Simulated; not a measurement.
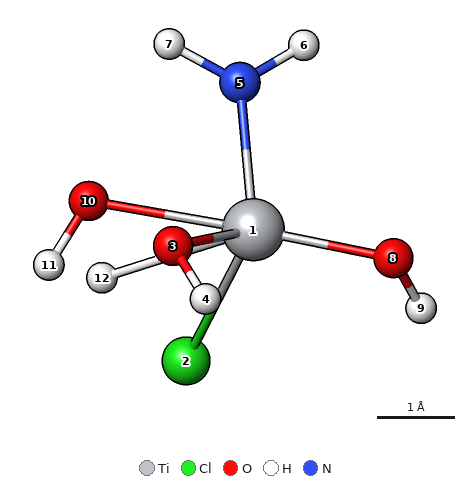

Fig. 1: The starting structure (ball-and-stick view, seen at a tilt; atoms are numbered from 1 in the order of the input). Sticks mark near contacts.

**TiNH$_{6}$ClO$_{3}$: geometry relaxation**

System: TiNH$_{6}$ClO$_{3}$.
Method: RKS PBE0-D4/def2-SVP.

The input holds or restrains some coordinates. It belongs to a series of runs on one base structure; here: pulled along the bonds that form and break, towards end A. Figures and captions count atoms from 1; the log counts them from 0 in places.

## Output
```
The last accepted step is kept in [file] (removed where the run ends without a failure and the disk answers)
Engine: dft, aarch64-unknown-linux-gnu
Functional definition: PBE0
  parameter a = 0.25
  parameter kappa = 0.804
  parameter beta = 0.06672455060314922
  exchange = (1 - a)*pbe_x(kappa = kappa, mu = beta*pi^2/3) + a*exact_x
  correlation = pbe_c(beta = beta)
1487 factors; integrals over basis functions are off by at most 2.5e-4 eV
mean field evaluation 1: about -43313.8350 eV, gradient 1.1e2 eV
mean field evaluation 2: about -42721.7594 eV, gradient 4.6e2 eV
mean field evaluation 4: about -43318.8179 eV, gradient 1.0e2 eV
mean field evaluation 8: about -43338.1856 eV, gradient 2.8e0 eV
mean field evaluation 16: about -43338.2603 eV, gradient 8.0e-3 eV
mean field -43338.26030283 eV, -1592.6516904012 hartree, gradient 5.3e-5 eV, S^2 0.000000; 0 other end points of the search recorded, 0 dependent functions left out
the calculation of the forces begins
reference -43338.26037930 eV, -1592.6516932114 hartree; 38, 38 occupied and 97, 97 virtual orbitals, 1487 factors
relax step   1: F+E_penalty+E_count = -43338.50284795 eV  Δ(F+E_penalty+E_count) = +0.000e0 eV  max|allowed force component| = 5.588e0 eV/Å  E_restraint = 27.33804466 eV  max|allowed force component, restraints' pulls added| = 2.416e1 eV/Å  Δτ_max = 0.0000 Å  (36 SCF iters, accepted)
  distance Ti 0 - O 9 = 2.2200 Å
  distance H 11 - Cl 1 = 1.6941 Å
  distance Ti 0 - Cl 1 = 2.7200 Å
  distance H 11 - O 9 = 1.3605 Å
these checks for a lower state are left out or cut short: starts, cluster_reference, orbital_swaps, neighbouring_geometries, increment
1487 factors; integrals over basis functions are off by at most 4.0e-4 eV
mean field -43338.99187223 eV, -1592.6785750806 hartree, gradient 1.8e-5 eV, S^2 0.000000; 0 other end points of the search recorded, 0 dependent functions left out
[... from here on the field's lines of each further geometry are left out, up to the last ...]
relax step   2: F+E_penalty+E_count = -43339.23292077 eV  Δ(F+E_penalty+E_count) = -7.301e-1 eV  max|allowed force component| = 5.173e0 eV/Å  E_restraint = 12.33139183 eV  max|allowed force component, restraints' pulls added| = 1.718e1 eV/Å  Δτ_max = 0.1941 Å  (45 SCF iters, accepted)
relax step   3: F+E_penalty+E_count = -43339.92017634 eV  Δ(F+E_penalty+E_count) = -6.873e-1 eV  max|allowed force component| = 5.675e0 eV/Å  E_restraint = 3.90254354 eV  max|allowed force component, restraints' pulls added| = 7.811e0 eV/Å  Δτ_max = 0.1945 Å  (39 SCF iters, accepted)
relax step   4: F+E_penalty+E_count = -43340.93663403 eV  Δ(F+E_penalty+E_count) = -1.016e0 eV  max|allowed force component| = 4.691e0 eV/Å  E_restraint = 0.72566411 eV  max|allowed force component, restraints' pulls added| = 4.453e0 eV/Å  Δτ_max = 0.1948 Å  (36 SCF iters, accepted)
relax step   5: F+E_penalty+E_count = -43341.96469437 eV  Δ(F+E_penalty+E_count) = -1.028e0 eV  max|allowed force component| = 2.700e0 eV/Å  E_restraint = 0.03083161 eV  max|allowed force component, restraints' pulls added| = 2.142e0 eV/Å  Δτ_max = 0.1936 Å  (35 SCF iters, accepted)
relax step   6: F+E_penalty+E_count = -43342.12785591 eV  Δ(F+E_penalty+E_count) = -1.632e-1 eV  max|allowed force component| = 1.757e0 eV/Å  E_restraint = 0.02318349 eV  max|allowed force component, restraints' pulls added| = 1.161e0 eV/Å  Δτ_max = 0.2000 Å  (35 SCF iters, accepted)
relax step   7: F+E_penalty+E_count = -43342.16652950 eV  Δ(F+E_penalty+E_count) = -3.867e-2 eV  max|allowed force component| = 1.898e0 eV/Å  E_restraint = 0.01390698 eV  max|allowed force component, restraints' pulls added| = 1.495e0 eV/Å  Δτ_max = 0.1944 Å  (34 SCF iters, accepted)
relax step   8: F+E_penalty+E_count = -43342.25705294 eV  Δ(F+E_penalty+E_count) = -9.052e-2 eV  max|allowed force component| = 8.683e-1 eV/Å  E_restraint = 0.02241043 eV  max|allowed force component, restraints' pulls added| = 5.990e-1 eV/Å  Δτ_max = 0.2000 Å  (36 SCF iters, accepted)
relax step   9: F+E_penalty+E_count = -43342.26842584 eV  Δ(F+E_penalty+E_count) = -1.137e-2 eV  max|allowed force component| = 1.036e0 eV/Å  E_restraint = 0.02477646 eV  max|allowed force component, restraints' pulls added| = 5.202e-1 eV/Å  Δτ_max = 0.1402 Å  (34 SCF iters, accepted)
the calculation of the forces begins
reference -43342.02909546 eV, -1592.7901909758 hartree; 38, 38 occupied and 97, 97 virtual orbitals, 1487 factors
relax step  10: F+E_penalty+E_count = -43342.28495295 eV  Δ(F+E_penalty+E_count) = -1.653e-2 eV  max|allowed force component| = 9.945e-1 eV/Å  E_restraint = 0.02298787 eV  max|allowed force component, restraints' pulls added| = 1.447e-1 eV/Å  Δτ_max = 0.1159 Å  (35 SCF iters, accepted)
  distance Ti 0 - O 9 = 3.1122 Å
  distance H 11 - Cl 1 = 2.5697 Å
  distance Ti 0 - Cl 1 = 2.3412 Å
  distance H 11 - O 9 = 0.9847 Å
1487 factors; integrals over basis functions are off by at most 7.9e-4 eV
mean field evaluation 96: about -43341.9802 eV, gradient 1.3e-1 eV
```

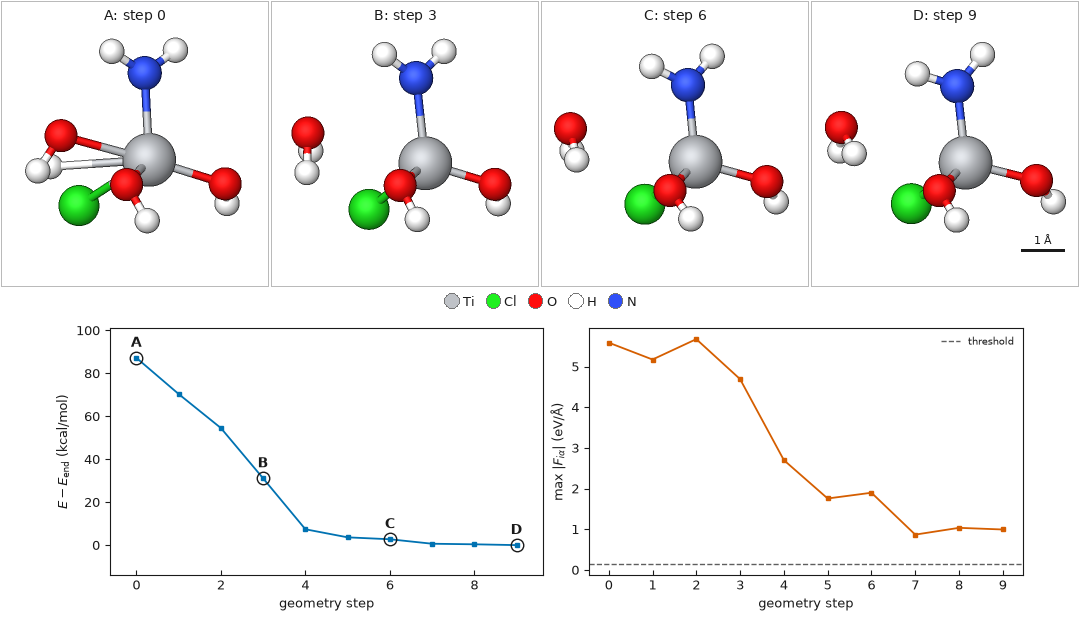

Fig. 2: Frames of the restrained relaxation (ball-and-stick view, seen at a tilt) above the curves, on which the letters mark them (the first geometry is step 0 here and step 1 in the log).

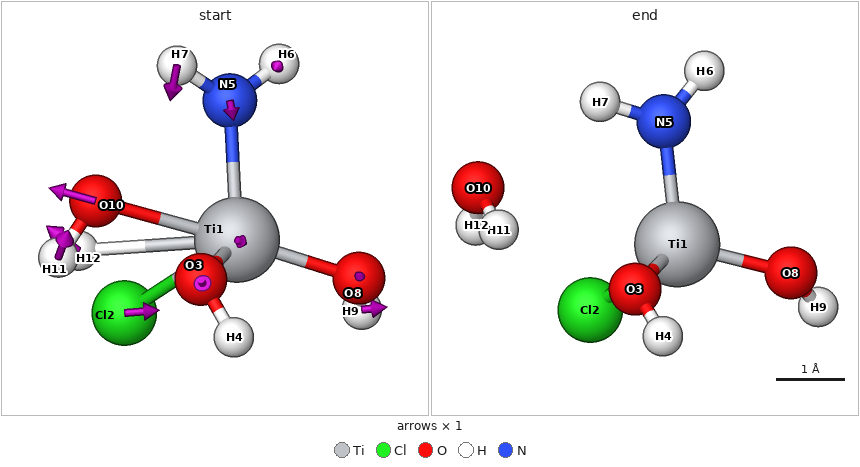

Fig. 3: Before (left) and after (right) the restrained relaxation, at one scale (ball-and-stick view, seen at a tilt). The pink arrows give the displacements, at true length. After 9 geometry steps the energy has fallen by 87.2 kcal/mol. The largest force component goes from 5.6 to 0.99 eV/Å. O10 moves most after the best rigid fit: 0.73 Å. By element the largest moves are O 0.73 Å, H 0.66 Å, Cl 0.53 Å, N 0.32 Å, Ti 0.21 Å. Among the contacts that change: Ti1–O10 2.220 → 3.112 Å, Ti1–H12 2.424 → 2.997 Å, Ti1–Cl2 2.720 → 2.341 Å, O10–H12 1.361 → 0.985 Å. New bonds form: O10–H12 (1.36 → 0.98 Å). Bonds break: Ti1–O10 (2.22 → 3.11 Å). Among the angles that change: Ti1–O8–H9 109.5° → 131.1°, Ti1–O3–H4 109.5° → 126.3°, Ti1–N5–H6 120.0° → 132.3°. (Atoms are counted from 1 in the order of the input.)

```
mean field -43342.02902230 eV, -1592.7901882870 hartree, gradient 2.3e-5 eV, S^2 0.000000; 1 other end points of the search recorded, 0 dependent functions left out
the calculation of the forces begins
reference -43342.02909546 eV, -1592.7901909758 hartree; 38, 38 occupied and 97, 97 virtual orbitals, 1487 factors
Total energy: -43342.28502612 eV, -1592.7995962538 hartree
Atom 0 at    -0.143861    -0.156043     0.026149 Å, force     0.117857     0.053756     0.994479 eV/Å
Atom 1 at    -0.277248    -0.277980     2.360327 Å, force     0.030895     0.042652    -0.874434 eV/Å
Atom 2 at     1.604415    -0.183269    -0.388916 Å, force     0.022981    -0.046980    -0.056567 eV/Å
Atom 3 at     2.100502    -0.940161    -0.722014 Å, force    -0.012734     0.062294     0.034951 eV/Å
Atom 4 at    -0.894682     1.397483    -0.563652 Å, force     0.099033     0.111009     0.072987 eV/Å
Atom 5 at    -1.786226     1.601162    -1.002389 Å, force     0.009112     0.066122    -0.010262 eV/Å
Atom 6 at    -0.335489     2.220831    -0.307453 Å, force    -0.139126    -0.076587    -0.083091 eV/Å
Atom 7 at    -1.039754    -1.531910    -0.609251 Å, force    -0.033348    -0.046000     0.144710 eV/Å
Atom 8 at    -1.534828    -2.228405    -0.161020 Å, force     0.026548     0.038272    -0.118158 eV/Å
Atom 9 at     1.396101     2.332475     1.085313 Å, force    -0.327789    -0.551887     0.484808 eV/Å
Atom 10 at     2.021999     1.711471     0.681933 Å, force    -0.081716     0.007938     0.072837 eV/Å
Atom 11 at     1.081270     1.850646     1.884272 Å, force     0.288286     0.339410    -0.662260 eV/Å
Dipole moment:    -0.097539    -0.450497    -0.457563 e Å
```

## Trajectory as extended XYZ (Å, eV, eV/Å), 10 frames, from step=1 to step=10
```
12
Properties=species:S:1:pos:R:3:forces:R:3 step=1 energy=-43338.50285
Ti    0.0000    0.0000    0.0000    1.1399   2.9665  -2.1892
Cl    0.0000    0.0000    2.7200    0.2303   0.0835  -1.3853
O     1.8106    0.0000   -0.6394   -1.7876  -3.2232   0.3130
H     2.1269   -0.9521   -0.7560   -0.6000   1.5437  -0.1830
N    -0.9703    1.6810   -0.6860    0.4576  -2.5008   0.6915
H    -1.9904    1.6258   -0.9687    1.7505   0.5066   0.1910
H    -0.4498    2.6017   -0.7565   -1.0984  -1.5053   0.1495
O    -0.9043   -1.5667   -0.6394    0.4114   1.3696   2.9675
H    -1.3590   -2.0324    0.1330    0.6636   0.6067  -1.6027
O     1.1643    1.7558    0.7000   -0.0541  -1.4934   5.5884
H     1.9412    1.4421    1.2640    0.1726   0.7134  -2.4437
H     0.8230    1.2411    1.9123   -1.2858   0.9328  -2.0969
12
Properties=species:S:1:pos:R:3:forces:R:3 step=2 energy=-43339.23292
Ti   -0.0644   -0.0876    0.0201    1.9337   4.0417  -1.4448
Cl   -0.0802   -0.1237    2.6819    0.0429  -0.1586  -1.9360
O     1.7754   -0.0244   -0.6287   -2.4089  -2.2833   0.8212
H     2.1232   -0.9456   -0.7595   -0.3997   0.9907  -0.1392
N    -0.9632    1.6523   -0.6768    0.4569  -2.4506   0.7806
H    -1.9743    1.6288   -0.9672    1.4488   0.3742   0.1589
H    -0.4593    2.5819   -0.7531   -0.9250  -1.6078   0.2106
O    -0.9080   -1.5695   -0.6251    0.2033   0.8682   1.8531
H    -1.3579   -2.0324    0.1246    0.2111   0.0987  -0.8924
O     1.2346    1.8940    0.8113   -1.2756  -2.5360   5.1735
H     1.9722    1.4412    1.2571    2.0652   0.4106  -1.9277
H     0.8942    1.3812    1.7984   -1.3526   2.2521  -2.6578
12
Properties=species:S:1:pos:R:3:forces:R:3 step=3 energy=-43339.92018
Ti   -0.1230   -0.1646    0.0425    3.0556   5.6748  -0.6740
Cl   -0.1568   -0.2502    2.6065   -0.0096  -0.1424  -2.1124
O     1.7323   -0.0487   -0.6105   -2.6746  -1.6213   1.0943
H     2.1188   -0.9373   -0.7609   -0.2421   0.5277  -0.1224
N    -0.9566    1.6171   -0.6640    0.3981  -2.2278   0.8085
H    -1.9566    1.6318   -0.9651    1.1246   0.1913   0.1197
H    -0.4703    2.5549   -0.7485   -0.6963  -1.6883   0.2928
O    -0.9116   -1.5683   -0.6111   -0.5167  -0.4840   0.6094
H    -1.3597   -2.0363    0.1181   -0.1537  -0.3379  -0.3813
O     1.3033    2.0051    0.9194   -0.1194  -1.4971   2.1663
H     2.0228    1.4410    1.2334    2.2475   0.2565  -1.9451
H     0.9496    1.5519    1.7234   -2.4133   1.3486   0.1443
12
Properties=species:S:1:pos:R:3:forces:R:3 step=4 energy=-43340.93663
Ti   -0.1431   -0.1660    0.0430    2.5592   4.6914  -0.6131
Cl   -0.2131   -0.3563    2.4784    0.0281   0.0575  -1.7369
O     1.6667   -0.0818   -0.5779   -2.1579  -1.0735   0.9851
H     2.1057   -0.9335   -0.7625   -0.2559   0.3821  -0.0483
N    -0.9514    1.5637   -0.6430    0.4082  -1.6725   0.6918
H    -1.9337    1.6257   -0.9634    0.6975  -0.0739   0.1113
H    -0.4797    2.4984   -0.7353   -0.3419  -1.4306   0.3284
O    -0.9249   -1.5759   -0.5983   -0.4818  -0.4372   0.2515
H    -1.3705   -2.0524    0.1182   -0.2382  -0.4276  -0.1577
O     1.4089    2.1388    1.0138    0.9189  -1.7450   0.8429
H     2.0823    1.4380    1.1827    0.7491   0.9416  -1.5474
H     0.9449    1.6976    1.7277   -1.8852   0.7877   0.8925
12
Properties=species:S:1:pos:R:3:forces:R:3 step=5 energy=-43341.96469
Ti   -0.1405   -0.1092   -0.0342    0.8949   1.2287   0.5569
Cl   -0.2357   -0.4062    2.2951    0.0261   0.2248  -0.9200
O     1.5896   -0.1186   -0.5327   -0.2427  -0.5442   0.1123
H     2.0538   -0.9408   -0.7651   -0.1747   0.3315   0.0266
N    -0.9453    1.4748   -0.6151   -0.1716  -0.0228  -0.0776
H    -1.9051    1.5800   -0.9576    0.2269  -0.1837   0.0919
H    -0.4702    2.3874   -0.6893    0.0466  -0.6328   0.2233
O    -0.9534   -1.5678   -0.5913   -0.2740  -0.0273   0.1311
H    -1.3773   -2.0600    0.1257   -0.1145  -0.2524  -0.1452
O     1.5203    2.2527    1.1238    0.6404  -2.7000   0.7689
H     2.1287    1.4422    1.1243   -0.7178   1.8274  -0.6152
H     0.9273    1.8619    1.7997   -0.1396   0.7507  -0.1531
12
Properties=species:S:1:pos:R:3:forces:R:3 step=6 energy=-43342.12786
Ti   -0.1052   -0.1346   -0.0433    0.6109   0.4428   0.8078
Cl   -0.2314   -0.3634    2.2875   -0.0077   0.1675  -0.8557
O     1.6259   -0.1989   -0.4991   -0.1070  -0.2341  -0.0364
H     2.0381   -1.0079   -0.8371   -0.0238   0.2095   0.0746
N    -0.8602    1.4280   -0.6599   -0.8661   0.4289   0.0058
H    -1.8672    1.6017   -0.8165    0.6456  -0.2568  -0.0326
H    -0.3628    2.3270   -0.6309    0.0666  -0.4466   0.1108
O    -0.9709   -1.5692   -0.6058   -0.2488   0.0077   0.2481
H    -1.4476   -2.0898    0.0575    0.0000  -0.1041  -0.2216
O     1.4019    2.3153    1.1352    0.2832  -1.7568   0.6108
H     2.0474    1.5770    1.0009   -0.4239   0.9727  -0.2543
H     0.9241    1.9112    1.8946    0.0711   0.5692  -0.4574
12
Properties=species:S:1:pos:R:3:forces:R:3 step=7 energy=-43342.16653
Ti   -0.1170   -0.1340   -0.0143    0.0794  -0.1843   0.9359
Cl   -0.3045   -0.3312    2.3157    0.0514   0.1366  -0.8706
O     1.6167   -0.1905   -0.4257    0.2286  -0.2585  -0.1786
H     2.0356   -0.9826   -0.7941   -0.0269   0.2104   0.0962
N    -0.8727    1.4086   -0.6295   -0.9453   0.5799  -0.1824
H    -1.8622    1.5578   -0.8879    0.6745  -0.1850   0.0787
H    -0.3871    2.3052   -0.5211    0.0706  -0.2940   0.0522
O    -0.9936   -1.5559   -0.6334   -0.0944   0.1322   0.4853
H    -1.4795   -2.1292   -0.0168    0.1263   0.0894  -0.3314
O     1.4082    2.3237    1.1158    0.0700  -1.8984   1.0732
H     2.1399    1.6997    0.8818   -0.7601   0.7550   0.0498
H     1.0083    1.8248    1.8928    0.5260   0.9167  -1.2084
12
Properties=species:S:1:pos:R:3:forces:R:3 step=8 energy=-43342.25705
Ti   -0.0941   -0.1585    0.0031   -0.5439   0.2409   0.8403
Cl   -0.2719   -0.3298    2.3322    0.1430   0.0939  -0.8683
O     1.6269   -0.2229   -0.4720    0.2157  -0.1011  -0.0054
H     2.0844   -1.0175   -0.7734    0.0242   0.1047   0.0170
N    -0.8587    1.4120   -0.5631    0.1970  -0.2620   0.1190
H    -1.7654    1.5670   -0.9844   -0.1339   0.0744  -0.0609
H    -0.3438    2.2634   -0.3303    0.0125   0.0007  -0.0388
O    -1.0622   -1.5090   -0.6069    0.1627   0.0731   0.1976
H    -1.5117   -2.1717   -0.0671   -0.0172   0.0152  -0.1324
O     1.3684    2.3555    1.1089   -0.3989  -0.6191   0.4726
H     2.0352    1.7437    0.7654   -0.0134   0.0228   0.0288
H     0.9850    1.8641    1.8710    0.3523   0.3564  -0.5694
12
Properties=species:S:1:pos:R:3:forces:R:3 step=9 energy=-43342.26843
Ti   -0.1578   -0.1567    0.0407    0.5491  -0.3058   1.0355
Cl   -0.2952   -0.2928    2.3734    0.0544   0.1018  -0.8342
O     1.5856   -0.1695   -0.4117   -0.1191   0.0002   0.0462
H     2.0779   -0.9026   -0.7948    0.0124  -0.0187   0.0181
N    -0.8798    1.3848   -0.5661   -0.2479   0.1214  -0.1229
H    -1.7693    1.6230   -0.9922    0.0733   0.1167   0.0023
H    -0.2504    2.1636   -0.3614   -0.0979   0.2597  -0.0001
O    -1.0399   -1.5452   -0.5732   -0.2029  -0.1960   0.1090
H    -1.5474   -2.2456   -0.1415    0.1003   0.1300  -0.1542
O     1.3749    2.3395    1.0989   -0.3885  -0.4054   0.4480
H     2.0501    1.7547    0.7318    0.0119  -0.1096  -0.0105
H     1.0435    1.8432    1.8793    0.2549   0.3058  -0.5373
12
Properties=species:S:1:pos:R:3:forces:R:3 step=10 energy=-43342.28495
Ti   -0.1439   -0.1560    0.0261    0.1179   0.0538   0.9945
Cl   -0.2772   -0.2780    2.3603    0.0309   0.0427  -0.8744
O     1.6044   -0.1833   -0.3889    0.0230  -0.0470  -0.0566
H     2.1005   -0.9402   -0.7220   -0.0127   0.0623   0.0350
N    -0.8947    1.3975   -0.5637    0.0990   0.1110   0.0730
H    -1.7862    1.6012   -1.0024    0.0091   0.0661  -0.0103
H    -0.3355    2.2208   -0.3075   -0.1391  -0.0766  -0.0831
O    -1.0398   -1.5319   -0.6093   -0.0333  -0.0460   0.1447
H    -1.5348   -2.2284   -0.1610    0.0265   0.0383  -0.1182
O     1.3961    2.3325    1.0853   -0.3278  -0.5519   0.4848
H     2.0220    1.7115    0.6819   -0.0817   0.0079   0.0728
H     1.0813    1.8506    1.8843    0.2883   0.3394  -0.6623
```

The run was set up as follows.

## Input file
```yaml
crystal:
  periodic: [false, false, false]
  atoms:
    - { symbol: Ti, position_ang: [0.0, 0.0, 0.0] }
    - { symbol: Cl, position_ang: [0.0, 0.0, 2.72] }
    - { symbol: O, position_ang: [1.8106, 0.0, -0.6394] }
    - { symbol: H, position_ang: [2.1269, -0.9521, -0.756] }
    - { symbol: "N", position_ang: [-0.9703, 1.681, -0.686] }
    - { symbol: H, position_ang: [-1.9904, 1.6258, -0.9687] }
    - { symbol: H, position_ang: [-0.4498, 2.6017, -0.7565] }
    - { symbol: O, position_ang: [-0.9043, -1.5667, -0.6394] }
    - { symbol: H, position_ang: [-1.359, -2.0324, 0.133] }
    - { symbol: O, position_ang: [1.1643, 1.7558, 0.7] }
    - { symbol: H, position_ang: [1.9412, 1.4421, 1.264] }
    - { symbol: H, position_ang: [0.823, 1.2411, 1.9123] }
basis:
  gaussian: { orbitals: def2-SVP }
hamiltonian:
  xc: pbe0
  dispersion: d4
relax:
  f_tol: 0.15
  max_steps: 25
  restrain:
    - { distance: [0, 9], at: 3.12, k: 30.0 }
    - { distance: [11, 1], at: 2.57, k: 30.0 }
    - { distance: [0, 1], at: 2.37, k: 30.0 }
    - { distance: [11, 9], at: 1.01, k: 30.0 }
```

Launched with:
```bash
dft run input.yaml --threads 4 --pin off --max-ram 5120MiB --backend cpu --events-out ev --progress --plain --runs-dir out
```

## Key numbers

| quantity | value |
| --- | --- |
| outcome | converged under the restraints of the input |
| total energy | −43342.2850 eV |
| mean-field energy | −43342.0291 eV |
| largest force (length of the vector) at the end, held atoms and coordinates included | 1.003 eV/Å |
| hardware | 4 threads of Arm Neoverse V2, 24 GiB of memory available, shared host |
| wall time | 31 s (CPU time 1.9 min) |
| peak memory | 0.43 GiB |
